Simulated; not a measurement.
**CHB (triplet): inputs that go wrong at scale of all distances = 1.319**

2 inputs are run for CHB (triplet) as typed; the log has to tell whether the result can be used and what must change.

Computed with an electronic-structure code, Gaussian basis. Level: the settings change from run to run.

14 further runs of the same task are left out: 13 that didn't finish, 1 set aside as unsound or not needed.

## (1) The geometry

The geometry derives from a PBE0/def2-TZVP stationary point (not a proven minimum). All distances are scaled together.

3 atoms, charge 0, spin multiplicity 3.

Atoms are counted from 1 here; the program's logs count them from 0.

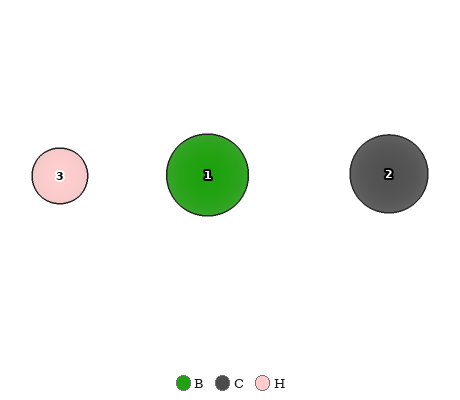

The structure; boron green, carbon dark grey, hydrogen pink; atoms are numbered from 1 in the order of the file.

Geometry (Å):

```xyz
3
CHB
B     0.0000    0.0000    0.1188
C     0.0000    0.0000   -1.7923
H     0.0000    0.0000    1.6735
```

## (2) Attempt 1

File in.yaml:

```yaml
crystal:
  periodic: [false, false, false]
  atoms:
    - {symbol: B, position_ang: [0.000000, 0.000000, 0.118801]}
    - {symbol: C, position_ang: [0.000000, 0.000000, -1.792323]}
    - {symbol: H, position_ang: [0.000000, 0.000000, 1.673522]}
basis:
  gaussian: {orbitals: STO-3G}
magnetization: {spin_polarized: false, initial_magnetization: 2}
correlation: {active_space: {window: {electrons: 4, orbitals: 4}, states: [{multiplicity: 3, weights: [1, 1]}], root: 5}}
```

Started as:

```bash
$ dft run in.yaml --threads 1 --pin off --events-out ev --progress --plain --max-ram 2393MiB
```

Log:

```text
Error: the active space averages no state 5, counted from zero
```

Run time: 0.03 s. Hardware: 1 thread of Intel Xeon Platinum 8488C, shared host.

What is wrong: The run was refused. The root asked for lies beyond the states averaged. Fix: average more states or name a lower root.

## (3) Attempt 2

File in.yaml:

```yaml
crystal:
  periodic: [false, false, false]
  atoms:
    - {symbol: B, position_ang: [0.000000, 0.000000, 0.118801]}
    - {symbol: C, position_ang: [0.000000, 0.000000, -1.792323]}
    - {symbol: H, position_ang: [0.000000, 0.000000, 1.673522]}
basis:
  gaussian: {orbitals: 6-31G}
magnetization: {spin_polarized: false, initial_magnetization: 2}
correlation: {method: sc_nevpt2, electrons: outside_noble_gas}
```

The command is unchanged.

Log:

```text
Error: this correlation method needs an active space: name one as the reference
```

It took 0.03 s on 1 thread of Intel Xeon Platinum 8488C, shared host.

Diagnosis: The run was refused. This method needs an active space and has none. To mend it, add an active_space block.

## (4) Summary

```csv
attempt,level,ended,cause,time
1,"CASSCF(4,4)/STO-3G",refused,the root asked for lies beyond the states averaged,0.03 s
2,'sc_nevpt2'/6-31G,refused,this method needs an active space and has none,0.03 s
```

2 refused.
